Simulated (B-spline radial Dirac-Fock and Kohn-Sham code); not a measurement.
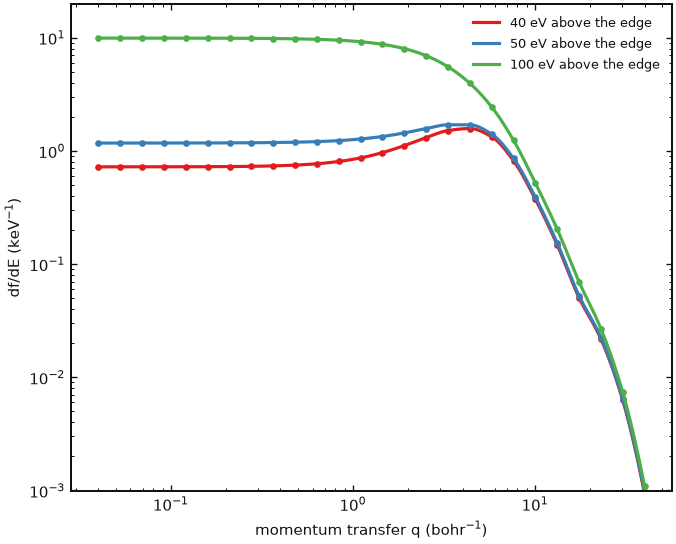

**Figure.** The generalised oscillator strength of one subshell against momentum transfer, at the energies in the key. The figure is for neutral Lr, N7 (4f7/2) edge at 669.3 eV (a computed orbital energy). Computed with a B-spline radial code: first Born approximation, a Dirac–Hartree–Slater potential with a Latter tail, continuum alone (no white lines).

What can be read from it?

At 100 eV above the edge the optical limit (small q) is 9.91 keV⁻¹; the strength is flat at small q (the dipole region) and has dropped to half near q ≈ 3.7 bohr⁻¹. At 40 eV above the edge the optical limit is 0.722 keV⁻¹.
